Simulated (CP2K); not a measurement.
# CH4AlBO (SMILES [BH]1O[CH2][AlH]1): GFN1-xTB

What is the energy difference between two shapes of CH4AlBO at GFN1-xTB? Input form: an ASE script.

The results are computed with CP2K 2026.2.

6 further runs of the same task are left out: 6 set aside as unsound or not needed.

## 1. The system as given

CH4AlBO: 8 atoms, total charge 0, spin state singlet. As SMILES, `[BH]1O[CH2][AlH]1`. The shape is that of a PBE0-D4/def2-TZVP optimisation.

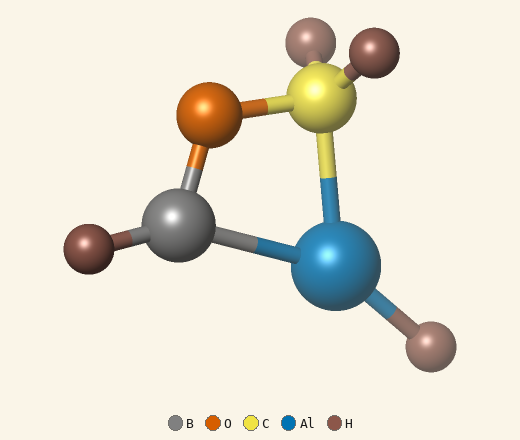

The structure, seen from a chosen angle (boron grey, oxygen orange, carbon yellow, aluminium blue, hydrogen brown).

## 2. Energy and forces at GFN1-xTB

molecule.xyz reads:

```xyz
8

B     -1.072300     0.609400    -0.752500
O      0.094100     1.140200    -0.316600
C      0.936000     0.178500     0.411100
Al    -0.459100    -1.226800     0.125200
H     -1.836000     1.303800    -1.358300
H      1.122100     0.583000     1.409800
H      1.899300     0.118800    -0.102800
H     -0.592000    -2.764000     0.528500
```

run.py reads:

```python
import numpy as np
from ase.io import read
from ase.calculators.cp2k import CP2K

atoms = read("molecule.xyz")
atoms.set_cell([11.7, 12.1, 10.8])
atoms.center()
cp2k_input = """
&FORCE_EVAL
    METHOD Quickstep
    &DFT
        CHARGE 0
        MULTIPLICITY 1
        &QS
            METHOD XTB
            EPS_DEFAULT 1.0E-10
            &XTB
                GFN_TYPE 1
                CHECK_ATOMIC_CHARGES F
            &END XTB
        &END QS
        &POISSON
            PERIODIC NONE
            POISSON_SOLVER ANALYTIC
        &END POISSON
        &SCF
            SCF_GUESS ATOMIC
            EPS_SCF 1.0E-06
            MAX_SCF 100
            &DIAGONALIZATION
                ALGORITHM STANDARD
            &END DIAGONALIZATION
            &MIXING
                METHOD BROYDEN_MIXING
                ALPHA 0.4
                NBUFFER 8
            &END MIXING
        &END SCF
        &PRINT
            &MOMENTS
                PERIODIC F
                REFERENCE COM
                MAX_MOMENT 1
            &END MOMENTS
            &MO ON
                ENERGIES T
                OCCUPATION_NUMBERS T
                NDIGITS 6
                &EACH
                    QS_SCF 0
                &END EACH
                ADD_LAST NUMERIC
            &END MO
            &HIRSHFELD OFF
            &END HIRSHFELD
        &END PRINT
    &END DFT
    &SUBSYS
    &END SUBSYS
&END FORCE_EVAL
"""
cp2k = CP2K(command="cp2k.psmp -s", label="gas", inp=cp2k_input, basis_set=None, basis_set_file=None, potential_file=None, pseudo_potential=None, xc=None, cutoff=None, max_scf=None, charge=None, uks=False,
            force_eval_method=None, print_level="LOW", poisson_solver=None, stress_tensor=False)
atoms.calc = cp2k
e = atoms.get_potential_energy()
f = atoms.get_forces()
print(f"energy = {e:.6f} eV")
print("forces (eV/angstrom):")
for s, v in zip(atoms.get_chemical_symbols(), f):
    print(f"{s:2s} {v[0]:10.5f} {v[1]:10.5f} {v[2]:10.5f}")
```

The run is started by

```
$ OMP_NUM_THREADS=1 python run.py
```

What it wrote:

```text
energy = -315.869186 eV
forces (eV/angstrom):
B    -0.23230   -0.47226    0.02303
O     0.04345   -0.67204    0.22956
C     0.48067    0.27630    0.16218
Al   -0.84877    0.60960   -0.62137
H    -0.01467    0.31557   -0.10356
H     0.16663    0.27338    0.16834
H     0.29343    0.19852   -0.07748
H     0.11157   -0.52907    0.21930
```

gas.out:

```text
CP2K| version string:                                       CP2K version 2026.2
 CP2K| Input file name                                                   gas.inp

[... 22 lines left out ...]
 *** WARNING in qs_kind_types.F:2330 :: Information provided in the input ***
[... 49 lines left out ...]
  Step     Update method      Time    Convergence         Total energy    Change
[... 55 lines left out ...]
  Repulsive potential energy:                                   0.08448932343058
[... 2 lines left out ...]
  Dispersion energy:                                           -0.00191960069979
[... 5 lines left out ...]
 TB_DIPOLE| Ref. Point [Bohr]      10.70732577      12.62606844      10.03668767
[... 2 lines left out ...]
 TB_DIPOLE| Derivative [a.u.]       0.00000000       0.00000000       0.00000000
[... 38 lines left out ...]
 -------------------------------------------------------------------------------
```

It took 0.97 s on 1 thread of Arm Neoverse V1, shared host.

## 3. The distorted shape, same level

molecule.xyz reads:

```xyz
8

B     -0.978373     0.655799    -0.752478
O      0.172050     1.072515    -0.375090
C      0.971706     0.162090     0.483353
Al    -0.511636    -1.221313     0.138262
H     -1.854192     1.215791    -1.304277
H      1.253295     0.551772     1.412125
H      1.935405    -0.073038    -0.097451
H     -0.539734    -2.851356     0.526307
```

job.py reads:

```python
import numpy as np
from ase.io import read
from ase.calculators.cp2k import CP2K

atoms = read("molecule.xyz")
atoms.set_cell([11.8, 12.1, 10.7])
atoms.center()
template = """
&FORCE_EVAL
   METHOD QUICKSTEP
   &DFT
      &QS
         METHOD XTB
         EPS_DEFAULT 1.0E-10
         &XTB
            GFN_TYPE 1
            CHECK_ATOMIC_CHARGES F
         &END XTB
      &END QS
      &POISSON
         PERIODIC NONE
         POISSON_SOLVER ANALYTIC
      &END POISSON
      &SCF
         SCF_GUESS ATOMIC
         EPS_SCF 1.0E-06
         MAX_SCF 100
         &DIAGONALIZATION
            ALGORITHM STANDARD
         &END DIAGONALIZATION
         &MIXING
            METHOD BROYDEN_MIXING
            ALPHA 0.4
            NBUFFER 8
         &END MIXING
      &END SCF
      &PRINT
         &MOMENTS
            PERIODIC F
            REFERENCE COM
            MAX_MOMENT 1
         &END MOMENTS
         &MO ON
            ENERGIES T
            OCCUPATION_NUMBERS T
            NDIGITS 6
            &EACH
               QS_SCF 0
            &END EACH
            ADD_LAST NUMERIC
         &END MO
         &HIRSHFELD OFF
         &END HIRSHFELD
      &END PRINT
   &END DFT
   &SUBSYS
   &END SUBSYS
&END FORCE_EVAL
"""
calc = CP2K(command="cp2k.psmp -s", label="qs", inp=template, basis_set=None, basis_set_file=None, potential_file=None, pseudo_potential=None, xc=None, cutoff=None, max_scf=None, charge=None, uks=False,
            force_eval_method=None, print_level="LOW", poisson_solver=None, stress_tensor=False)
atoms.calc = calc
e = atoms.get_potential_energy()
f = atoms.get_forces()
print(f"energy = {e:.6f} eV")
print("forces (eV/angstrom):")
for s, v in zip(atoms.get_chemical_symbols(), f):
    print(f"{s:2s} {v[0]:10.5f} {v[1]:10.5f} {v[2]:10.5f}")
```

The run is started by

```
$ OMP_NUM_THREADS=1 python job.py
```

What it wrote:

```text
energy = -315.632542 eV
forces (eV/angstrom):
B    -2.33554   -1.87641   -0.36634
O     2.36387    0.82708    1.45126
C     0.90755   -1.56993   -2.43566
Al   -0.71914    0.17908   -0.25720
H     0.06993    0.72961   -0.36969
H     0.33830    1.33862    1.27325
H    -0.81587    0.53771    0.60703
H     0.19089   -0.16576    0.09736
```

qs.out:

```text
CP2K| version string:                                       CP2K version 2026.2
 CP2K| Input file name                                                    qs.inp

[... 22 lines left out ...]
 *** WARNING in qs_kind_types.F:2330 :: Information provided in the input ***
[... 49 lines left out ...]
  Step     Update method      Time    Convergence         Total energy    Change
[... 59 lines left out ...]
  Repulsive potential energy:                                   0.09863826658515
[... 2 lines left out ...]
  Dispersion energy:                                           -0.00191434619602
[... 5 lines left out ...]
 TB_DIPOLE| Ref. Point [Bohr]      10.82485243      12.76383989       9.89828652
[... 2 lines left out ...]
 TB_DIPOLE| Derivative [a.u.]       0.00000000       0.00000000       0.00000000
[... 38 lines left out ...]
 -------------------------------------------------------------------------------
```

Wall time 0.99 s (1 thread of Arm Neoverse V1, shared host).

## 4. Summary of results

At GFN1-xTB:

| quantity | value |
| --- | --- |
| first shape: total energy | -11.60798 Eh |
| first shape: dipole moment (from atomic charges alone) | 1.43 D |
| first shape: HOMO energy | -10.35 eV |
| first shape: dispersion energy | -5.04 kJ/mol |
| distorted shape: total energy | -11.59928 Eh |
| distorted shape: dipole moment (from atomic charges alone) | 1.11 D |
| distorted shape: HOMO energy | -10.25 eV |
| distorted shape: dispersion energy | -5.03 kJ/mol |
| energy change with the atoms displaced | 0.237 eV |

What this shows: With the atoms displaced the energy rises by 0.24 eV (22.8 kJ/mol). The first shape isn't relaxed at this level, so the change isn't measured from a minimum. The dipole (first shape) comes from point charges on the atoms alone, without atomic dipoles, so it is partial. The dipole (distorted shape) comes from point charges on the atoms alone, without atomic dipoles, so it is partial.
